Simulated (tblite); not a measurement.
**Saddle-point search, with input and output: C4H11BOS**

The run: saddle-point search of C4H11BOS, SMILES CBOCSCC. Method and program: GFN2-xTB saddle search (eigenvector following) and harmonic vibrations, gas phase (tblite 0.8.0).

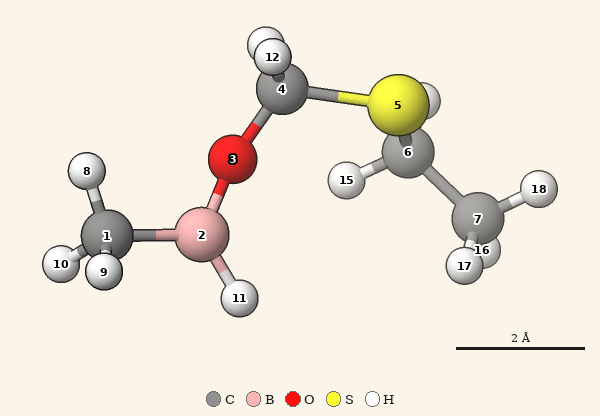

*The starting structure (ball-and-stick view, seen at a tilt; atoms are numbered from 1 in the order of the input).*

Bond lengths as drawn: B–C 1.60 Å, B–H 1.19 Å, B–O 1.30 Å, C–C 1.52 Å, C–H 1.09 to 1.10 Å, C–O 1.36 Å and C–S 1.83 to 1.85 Å.

## The input
```
{"job": {"xc": "GFN2-xTB", "basis": "xTB", "kind": "saddle"}, "charge": 0, "multiplicity": 1}
C      3.300298     0.549829    -0.527696
B      1.703731     0.533796    -0.568543
O      1.133127    -0.171047     0.364960
C      0.393821    -0.508092     1.456675
S     -1.335172     0.132759     1.519486
C     -2.032060    -0.695868     0.042537
C     -3.029159     0.228776    -0.626673
H      3.646209     0.044069     0.371293
H      3.681093     1.567895    -0.502187
H      3.761042     0.062325    -1.381933
H      1.093390     1.096313    -1.421221
H      0.853549    -0.088587     2.358948
H      0.336312    -1.599031     1.535647
H     -2.498460    -1.630263     0.359257
H     -1.187506    -0.906554    -0.612611
H     -3.408107    -0.219616    -1.542191
H     -2.548636     1.174275    -0.867334
H     -3.863471     0.429021     0.041583
```

The first line tells a small driver script what to run in tblite; the rest is the geometry in Å.

Machine: 1 CPU thread, shared host.

Command:
```bash
OMP_NUM_THREADS=1 python <driver script> task.json out
```

## The program's output
```
step      E/eV     max force
  0    -618.54470   0.8707
  1    -618.55829   0.2619
  2    -618.56232   0.1206
  3    -618.56248   0.1689
  4    -618.56439   0.1627
  5    -618.56442   0.1221
  6    -618.56758   0.0382
  7    -618.56816   0.0987
  8    -618.56816   0.0211
  9    -618.56875   0.0324
 10    -618.56932   0.0228
 11    -618.56995   0.0406
 12    -618.57030   0.0453
 13    -618.57005   0.1056
 14    -618.57059   0.0214
 15    -618.57067   0.0537
 16    -618.57070   0.0032
lowest wavenumbers (cm-1): -248.6 21.8 33.0 66.6 84.6 130.0
```

## Trajectory as extended XYZ (Å, eV, eV/Å), 6 of the 12 frames kept, from step=0 to step=16
```
18
Properties=species:S:1:pos:R:3:forces:R:3 step=0 energy=-618.54470
C     3.3003    0.5498   -0.5277    0.0320   0.0040  -0.0190
B     1.7037    0.5338   -0.5685    0.2130   0.2490  -0.3160
O     1.1331   -0.1710    0.3650   -0.3930  -0.3330   0.7020
C     0.3938   -0.5081    1.4567    0.1100   0.0670  -0.2230
S    -1.3352    0.1328    1.5195    0.0490   0.0360  -0.0360
C    -2.0321   -0.6959    0.0425    0.0120   0.0090  -0.0220
C    -3.0292    0.2288   -0.6267   -0.0080   0.0020  -0.0160
H     3.6462    0.0441    0.3713    0.1110   0.0050  -0.0490
H     3.6811    1.5679   -0.5022   -0.0100   0.0190  -0.0450
H     3.7610    0.0623   -1.3819   -0.0230   0.0130  -0.0550
H     1.0934    1.0963   -1.4212   -0.0260  -0.0280   0.0970
H     0.8535   -0.0886    2.3589   -0.0200  -0.0390   0.0690
H     0.3363   -1.5990    1.5356   -0.0160  -0.0120  -0.0090
H    -2.4985   -1.6303    0.3593    0.0130   0.0240   0.0060
H    -1.1875   -0.9066   -0.6126   -0.0060   0.0020  -0.0240
H    -3.4081   -0.2196   -1.5422   -0.0090  -0.0170  -0.0070
H    -2.5486    1.1743   -0.8673   -0.0220  -0.0010  -0.0340
H    -3.8635    0.4290    0.0416   -0.0060  -0.0010  -0.0160
18
Properties=species:S:1:pos:R:3:forces:R:3 step=2 energy=-618.56232
C     3.3603    0.5244   -0.4943   -0.0060  -0.0340  -0.0060
B     1.7663    0.5373   -0.5367   -0.0330  -0.0350   0.0230
O     1.0716   -0.1555    0.3368    0.0270   0.0360  -0.0030
C     0.3825   -0.4971    1.4464   -0.0040  -0.0080  -0.0060
S    -1.3262    0.2148    1.4897    0.0120  -0.0070  -0.0010
C    -2.0126   -0.6387    0.0208   -0.0730   0.0150  -0.0580
C    -3.1172    0.1946   -0.6087    0.0730   0.0010  -0.0040
H     3.7524    0.0090    0.3789    0.0150  -0.0010  -0.0120
H     3.7485    1.5395   -0.4869    0.0110   0.0300  -0.0070
H     3.7746    0.0438   -1.3784   -0.0130   0.0110   0.0060
H     1.1987    1.1110   -1.4093    0.0040  -0.0130   0.0250
H     0.8591   -0.1178    2.3594   -0.0150  -0.0110  -0.0040
H     0.2757   -1.5877    1.5031   -0.0050   0.0260   0.0030
H    -2.3857   -1.6143    0.3445    0.0280   0.0720  -0.0300
H    -1.1779   -0.7682   -0.6700   -0.0460   0.0040   0.0130
H    -3.5105   -0.3096   -1.4914    0.0400   0.0160   0.0450
H    -2.7291    1.1706   -0.9030   -0.0500  -0.1050   0.0320
H    -3.9303    0.3439    0.0991    0.0350   0.0050  -0.0160
18
Properties=species:S:1:pos:R:3:forces:R:3 step=5 energy=-618.56442
C     3.4026    0.4760   -0.4868   -0.0900   0.0750   0.0300
B     1.8075    0.5575   -0.5233    0.0660   0.0270  -0.0410
O     1.0733   -0.0959    0.3412   -0.0220  -0.0300   0.0850
C     0.3723   -0.4499    1.4394    0.0020  -0.0020  -0.0260
S    -1.3357    0.2633    1.4605   -0.0160  -0.0080  -0.0090
C    -2.0010   -0.6055   -0.0099   -0.0620  -0.0030  -0.0550
C    -3.1855    0.1532   -0.5879    0.0720   0.0080   0.0570
H     3.7815   -0.0930    0.3543    0.0220  -0.0640   0.0910
H     3.8315    1.4740   -0.4310   -0.0120   0.0200  -0.0120
H     3.7932    0.0258   -1.3925    0.0220  -0.0360  -0.1090
H     1.2673    1.1636   -1.3898    0.0070   0.0050  -0.0190
H     0.8362   -0.0810    2.3623    0.0000   0.0020   0.0030
H     0.2615   -1.5398    1.4848   -0.0020  -0.0020   0.0000
H    -2.2901   -1.6143    0.3027    0.0330   0.1090  -0.0440
H    -1.1792   -0.6576   -0.7287   -0.0840   0.0000   0.0480
H    -3.5669   -0.3670   -1.4646    0.0170   0.0010   0.0060
H    -2.8829    1.1596   -0.8788   -0.0320  -0.1010   0.0380
H    -3.9857    0.2309    0.1478    0.0780  -0.0010  -0.0420
18
Properties=species:S:1:pos:R:3:forces:R:3 step=10 energy=-618.56932
C     3.4202    0.4177   -0.4860   -0.0040   0.0040   0.0010
B     1.8313    0.5697   -0.5153    0.0040  -0.0010   0.0010
O     1.0745   -0.0071    0.3804    0.0000   0.0020  -0.0020
C     0.3594   -0.3958    1.4551    0.0020   0.0010   0.0000
S    -1.3629    0.2848    1.4541    0.0000   0.0000  -0.0010
C    -1.9679   -0.5538   -0.0580   -0.0130  -0.0010  -0.0110
C    -3.2344    0.1102   -0.5631    0.0140   0.0020   0.0130
H     3.7790   -0.1760    0.3508   -0.0020   0.0010  -0.0010
H     3.8902    1.3974   -0.4258   -0.0030  -0.0080   0.0000
H     3.7851   -0.0406   -1.4024   -0.0010   0.0000  -0.0010
H     1.3151    1.1752   -1.3982    0.0040  -0.0020   0.0030
H     0.7972   -0.0361    2.3943   -0.0010   0.0000  -0.0020
H     0.2667   -1.4887    1.4791    0.0000   0.0010   0.0000
H    -2.1445   -1.6016    0.1946    0.0040   0.0210  -0.0080
H    -1.1650   -0.4798   -0.7929   -0.0180   0.0000   0.0100
H    -3.5837   -0.3944   -1.4616    0.0010  -0.0020  -0.0020
H    -3.0447    1.1553   -0.7977   -0.0040  -0.0190   0.0080
H    -4.0157    0.0633    0.1925    0.0160  -0.0010  -0.0090
18
Properties=species:S:1:pos:R:3:forces:R:3 step=13 energy=-618.57005
C     3.4397    0.3505   -0.4878   -0.0090   0.0040  -0.0170
B     1.8645    0.6111   -0.4912   -0.0050  -0.0030   0.0030
O     1.0849    0.0852    0.4136    0.0040   0.0010  -0.0040
C     0.3479   -0.3356    1.4601    0.0040   0.0040   0.0020
S    -1.3833    0.3224    1.4338    0.0000  -0.0090  -0.0100
C    -1.9432   -0.5038   -0.1023   -0.0220  -0.0120  -0.0300
C    -3.2858    0.0525   -0.5420    0.0140   0.0270   0.0420
H     3.7681   -0.2720    0.3394    0.0110  -0.0150   0.0200
H     3.9777    1.2940   -0.4302    0.0050   0.0080   0.0040
H     3.7579   -0.1261   -1.4123   -0.0060  -0.0010   0.0000
H     1.3801    1.2660   -1.3560   -0.0040   0.0030  -0.0040
H     0.7594    0.0101    2.4161   -0.0010  -0.0010  -0.0040
H     0.2672   -1.4301    1.4610    0.0010   0.0000   0.0000
H    -2.0082   -1.5761    0.1064    0.0020   0.0860  -0.0220
H    -1.1718   -0.3189   -0.8543   -0.0670  -0.0150   0.0520
H    -3.6075   -0.4424   -1.4564   -0.0020   0.0110   0.0090
H    -3.2099    1.1240   -0.7284   -0.0030  -0.1030   0.0230
H    -4.0378   -0.1108    0.2305    0.0790   0.0160  -0.0660
18
Properties=species:S:1:pos:R:3:forces:R:3 step=16 energy=-618.57070
C     3.4351    0.3576   -0.4892    0.0000   0.0010  -0.0010
B     1.8582    0.6082   -0.4938    0.0010   0.0010  -0.0010
O     1.0820    0.0758    0.4101   -0.0010   0.0000   0.0010
C     0.3492   -0.3416    1.4610    0.0000   0.0000   0.0000
S    -1.3820    0.3165    1.4386    0.0000   0.0000   0.0000
C    -1.9461   -0.5107   -0.0952    0.0000   0.0000   0.0010
C    -3.2761    0.0588   -0.5463    0.0000  -0.0010  -0.0010
H     3.7671   -0.2679    0.3354    0.0000   0.0000   0.0000
H     3.9673    1.3043   -0.4248    0.0000  -0.0020   0.0000
H     3.7568   -0.1118   -1.4161   -0.0010   0.0000   0.0000
H     1.3693    1.2590   -1.3595    0.0010  -0.0010   0.0010
H     0.7642    0.0072    2.4142    0.0000   0.0000   0.0000
H     0.2688   -1.4360    1.4656    0.0000   0.0010   0.0000
H    -2.0263   -1.5781    0.1186    0.0010  -0.0020   0.0000
H    -1.1707   -0.3409   -0.8428    0.0010   0.0010  -0.0010
H    -3.6005   -0.4369   -1.4591    0.0000   0.0000   0.0000
H    -3.1846    1.1249   -0.7384   -0.0010   0.0030   0.0000
H    -4.0317   -0.0884    0.2216   -0.0010  -0.0010   0.0010
```

## Results in brief

| quantity | value |
| --- | --- |
| outcome | converged |
| total energy | −618.5707 eV |
| point group | C1 |
| wall time | 6.4 s |
| peak memory | 0.2 GiB |

Hardware used: one thread of Arm Neoverse V2. The machine was shared with other jobs.
